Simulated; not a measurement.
Frequency calculation, with input and output: C₄F₆

The run: frequency calculation of C₄F₆, SMILES FC1=C(F)C(F)(F)C1(F)F. Method and program: HF/3-21G, RHF.

The geometry was optimised with HF/3-21G.

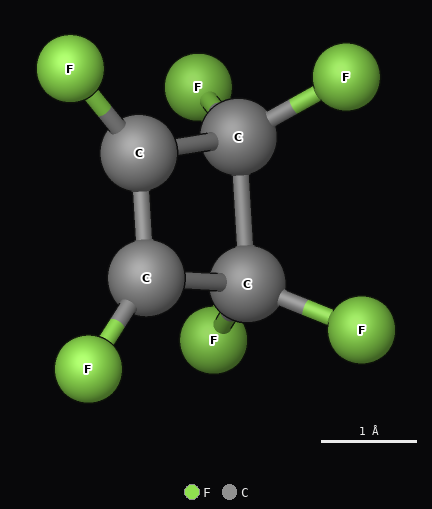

The structure as given in the input (ball-and-stick view, seen at a tilt). Bond lengths as drawn: C–C 1.32 to 1.55 Å and C–F 1.32 to 1.35 Å.

### Input file
```yaml
crystal:
  periodic: [false, false, false]
  atoms:
    - symbol: F
      position_ang: [-0.083046, -2.339590, 0.754033]
    - symbol: C
      position_ang: [-0.091801, -1.108337, 0.269224]
    - symbol: C
      position_ang: [-0.603930, -0.544447, -0.805088]
    - symbol: F
      position_ang: [-1.315422, -0.982657, -1.831173]
    - symbol: C
      position_ang: [-0.089854, 0.833314, -0.468892]
    - symbol: F
      position_ang: [-1.026592, 1.774682, -0.214061]
    - symbol: F
      position_ang: [0.825163, 1.353150, -1.318070]
    - symbol: C
      position_ang: [0.512307, 0.170293, 0.794279]
    - symbol: F
      position_ang: [0.010703, 0.632567, 1.961877]
    - symbol: F
      position_ang: [1.862452, 0.211025, 0.857862]
basis:
  gaussian:
    orbitals: 3-21G.json
hamiltonian:
  xc: hf
phonons:
  temperatures: {t_min: 298.15, t_max: 298.15, t_step: 1}
```

Launched with:
```bash
dft run job.yaml --threads 1 --pin off --max-ram 3480MiB --events-out events.jsonl --progress --plain --runs-dir runs
```

### Log
```
Functional definition: HF
  name "HF"
  exchange = exact_x
  correlation = 0
1123 factors; integrals over basis functions are off by at most 1.8e-4 eV
mean field evaluation 1: about -20237.0329 eV, gradient 5.1e1 eV
mean field evaluation 2: about -20237.5758 eV, gradient 5.2e1 eV
mean field evaluation 4: about -20243.6542 eV, gradient 4.2e0 eV
mean field evaluation 8: about -20243.7417 eV, gradient 1.2e-1 eV
mean field -20243.74176471 eV, -743.9437881520 hartree, gradient 4.8e-5 eV, S^2 0.000000; 0 other end points of the search recorded, 0 dependent functions left out
the calculation of the forces begins
reference -20243.74176471 eV, -743.9437881520 hartree; 39, 39 occupied and 51, 51 virtual orbitals, 1123 factors
these checks for a lower state are left out or cut short: stability, starts, cluster_reference, orbital_swaps, neighbouring_geometries, increment
1123 factors; integrals over basis functions are off by at most 1.8e-4 eV
mean field evaluation 16: about -20243.7363 eV, gradient 1.7e0 eV
mean field -20243.74175433 eV, -743.9437877707 hartree, gradient 3.7e-6 eV, S^2 0.000000; 0 other end points of the search recorded, 0 dependent functions left out
[... from here on the field's lines of each further geometry are left out, up to the last ...]
the calculation of the forces begins
reference -20243.74169569 eV, -743.9437856155 hartree; 39, 39 occupied and 51, 51 virtual orbitals, 1123 factors
these checks for a lower state are left out or cut short: stability, starts, cluster_reference, orbital_swaps, neighbouring_geometries, increment
1123 factors; integrals over basis functions are off by at most 1.8e-4 eV
mean field -20243.74169566 eV, -743.9437856146 hartree, gradient 3.7e-6 eV, S^2 0.000000; 0 other end points of the search recorded, 0 dependent functions left out
the calculation of the forces begins
reference -20243.74169566 eV, -743.9437856146 hartree; 39, 39 occupied and 51, 51 virtual orbitals, 1123 factors
Total energy: -20243.74176471 eV, -743.9437881520 hartree
Atom 0 at    -0.083046    -2.339590     0.754033 Å, force     0.000013     0.000012     0.000014 eV/Å
Atom 1 at    -0.091801    -1.108337     0.269224 Å, force    -0.000176    -0.000049    -0.000242 eV/Å
Atom 2 at    -0.603930    -0.544447    -0.805088 Å, force     0.000044    -0.000265     0.000140 eV/Å
Atom 3 at    -1.315422    -0.982657    -1.831173 Å, force     0.000001     0.000022    -0.000003 eV/Å
Atom 4 at    -0.089854     0.833314    -0.468892 Å, force    -0.000025     0.000148     0.000033 eV/Å
Atom 5 at    -1.026592     1.774682    -0.214061 Å, force     0.000092     0.000002    -0.000073 eV/Å
Atom 6 at     0.825163     1.353150    -1.318070 Å, force    -0.000081     0.000031     0.000052 eV/Å
Atom 7 at     0.512307     0.170293     0.794279 Å, force     0.000123     0.000083     0.000042 eV/Å
Atom 8 at     0.010703     0.632567     1.961877 Å, force     0.000090    -0.000010    -0.000046 eV/Å
Atom 9 at     1.862452     0.211025     0.857862 Å, force    -0.000081     0.000025     0.000082 eV/Å
Dipole moment:    -0.094413    -0.224290    -0.072719 e Å
Vibrations: 80.02 191.01 212.49 244.84 248.54 268.37 285.91 445.14 471.36 506.92 611.34 676.65 709.02 769.91 889.75 1036.47 1041.60 1254.20 1367.27 1379.89 1415.12 1504.83 1545.58 2009.63 cm⁻¹, zero-point energy 1.188132 eV
```

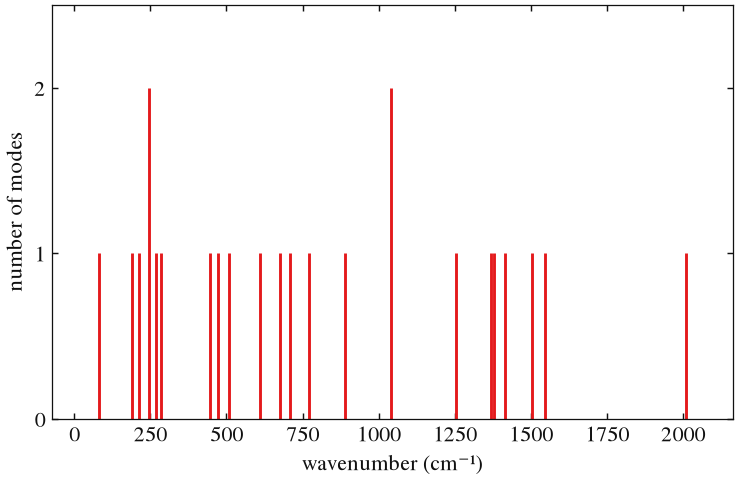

Harmonic vibrational wavenumbers from the force constants; neighbouring modes closer than 9 cm⁻¹ are counted in one stick. 24 modes from 80 to 2010 cm⁻¹, none imaginary.

### Key numbers

- outcome: converged
- total energy: −743.943788 hartree
- basis functions: 90
- largest force: 0.000 eV/Å
- zero-point energy: 0.043663 hartree
- dipole moment: 1.22 D
- wavenumbers, lowest and highest: 80 and 2010 cm⁻¹
- hardware: 1 thread of Arm Neoverse V2, 128 GiB of memory available, shared host
- wall time: 55 s
- peak memory: 0.21 GiB
